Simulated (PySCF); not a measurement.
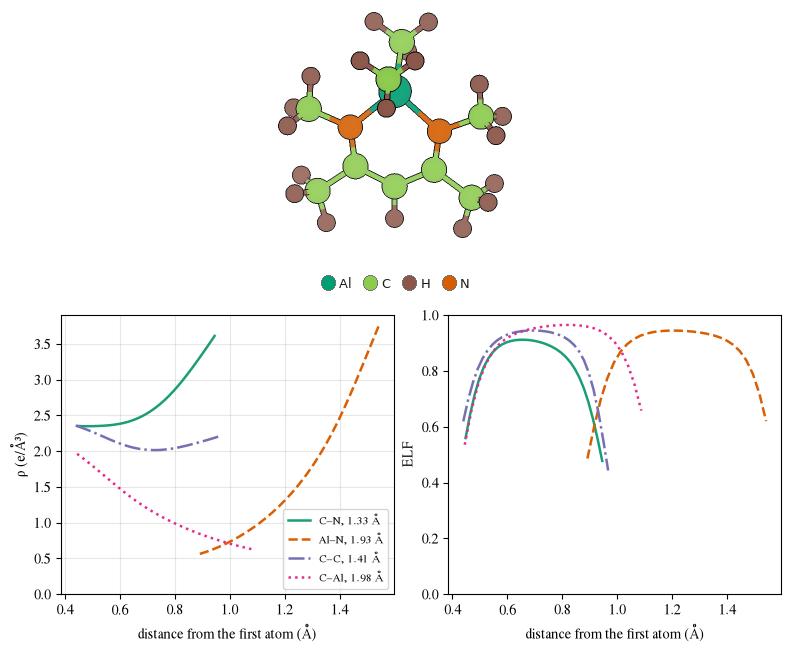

Figure. C9H19AlN2 (SMILES CC1=CC(C)=[N](C)->[Al]([CH3])([CH3])[N]1C). Electron density and ELF along straight lines between neighbouring atoms. The curves leave out the atomic cores. The structure is drawn too.

Geometry: PBE0-D3(BJ)/def2-SVP.

These are results of PBE0/pcSseg-1 Al:pcSseg-2, SCF density, gas phase, non-relativistic in PySCF, not measurements.

```xyz
31

Al    0.9986    0.0159    0.8048
C     0.7780    0.0315    2.7699
H    -0.2812    0.0936    3.0735
H     1.2984    0.8877    3.2346
H     1.1972   -0.8719    3.2471
C     2.8548    0.0325    0.1247
H     3.4223   -0.8614    0.4390
H     3.4260    0.8995    0.5020
H     2.8994    0.0715   -0.9773
N    -0.0335    1.4283   -0.0037
C     0.3784    2.7708    0.3461
C    -1.0565    1.2422   -0.8277
C    -1.7712    2.4392   -1.3884
C    -1.5212   -0.0267   -1.2163
C    -1.0186   -1.2796   -0.8219
C    -1.6927   -2.4996   -1.3832
N     0.0059   -1.4314    0.0070
C     0.4586   -2.7600    0.3606
H     0.7001    3.3574   -0.5319
H     1.2352    2.7218    1.0343
H    -0.4174    3.3385    0.8586
H    -2.1917    3.0593   -0.5807
H    -1.0782    3.0823   -1.9535
H    -2.5878    2.1394   -2.0552
H    -2.3672   -0.0408   -1.9018
H    -2.5149   -2.2269   -2.0547
H    -2.0970   -3.1316   -0.5766
H    -0.9762   -3.1208   -1.9436
H     0.8206   -3.3298   -0.5129
H    -0.3271   -3.3586    0.8528
H     1.2975   -2.6830    1.0679
```

### What can be read from the curves?

C–N (1.33 Å): the density is about 2.5 e/Å³ at the midpoint; the ELF peaks at about 0.90 between the atoms; a covalent bond.
Al–N (1.93 Å): the density is about 0.67 e/Å³ at the midpoint; the ELF peaks at about 0.95 in the valence shell of N, 0.7 Å from its nucleus, and is about 0.75 at the midpoint.
C–C (1.41 Å): ρ is about 2 e/Å³ halfway; the ELF peaks at about 0.95 between the atoms: localised, covalent bonding.
C–Al (1.98 Å): ρ at the midpoint is about 0.72 e/Å³; the ELF peaks at about 0.95 between the atoms, as expected for a shared but strongly polarised pair.

Timing: the PBE0/pcSseg-1 Al:pcSseg-2 NMR shielding run behind this (31 atoms in its input) took 55 s on 2 threads of AMD EPYC 9R45, with a peak memory of 2.5 GiB. The host was shared with other jobs, which can slow a run.
